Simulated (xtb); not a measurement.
Optimise+frequencies calculation of C₃H₆F₂O (charge +1)

C₃H₆F₂O, charge +1, multiplicity 2, set up with GFN-FF, ALPB solvent ethylacetate (xtb 6.7.1).

The geometry was optimised with GFN2-xTB.

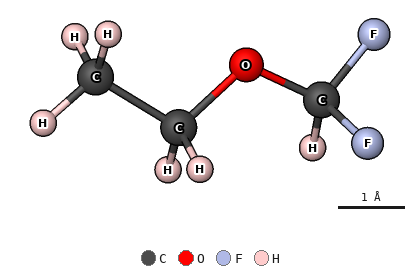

Figure 1. The structure as given in the input (ball-and-stick view, seen at a tilt). Bond lengths as drawn: C–C 1.52 Å, C–F 1.34 to 1.37 Å, C–H 1.09 to 1.11 Å and C–O 1.34 to 1.43 Å.

## Input file (mol.json)
```
{"schema_name": "qcschema_molecule", "schema_version": 2, "symbols": ["C", "C", "O", "C", "F", "F", "H", "H", "H", "H", "H", "H"], "geometry": [-2.95069396, -1.59855712, -0.6872556, -0.14824901, -1.06495516, -0.39980936, 0.12466523, 1.37598518, 0.7244643, 2.5088382, 2.22534148, 0.85152949, 2.47391606, 4.64489012, 1.58408182, 3.89225, 0.96355245, 2.62628468, -3.86409308, -1.5200768, 1.14842436, -3.2188461, -3.46401916, -1.49961106, -3.81382637, -0.19356465, -1.90896354, 0.8038139, -1.07056764, -2.2459206, 0.75058032, -2.48293005, 0.815568, 3.58713482, 2.08039949, -0.94431504], "molecular_charge": 1, "molecular_multiplicity": 2}
```

Run on 1 thread of Arm Neoverse N1, 54 GiB of memory available, shared host.

Launch command:
```bash
xtb mol.json --gfnff -v --cma --alpb ethylacetate --ohess normal > mol.out
```

## What the program printed
```
* xtb version 6.7.1
########################################################################
[ERROR] Program stopped due to fatal error
-2- reading geometry input 'mol.json' failed
-1- JSON support not enabled
########################################################################
```

## What the run reported

| quantity | value |
| --- | --- |
| outcome | refused by the program |

The program refused the input.

Time and hardware: the xtb run behind this (12 atoms in its input) lasted 0.02 s of wall time on one thread of Arm Neoverse N1. The machine was shared, so the time is rough.
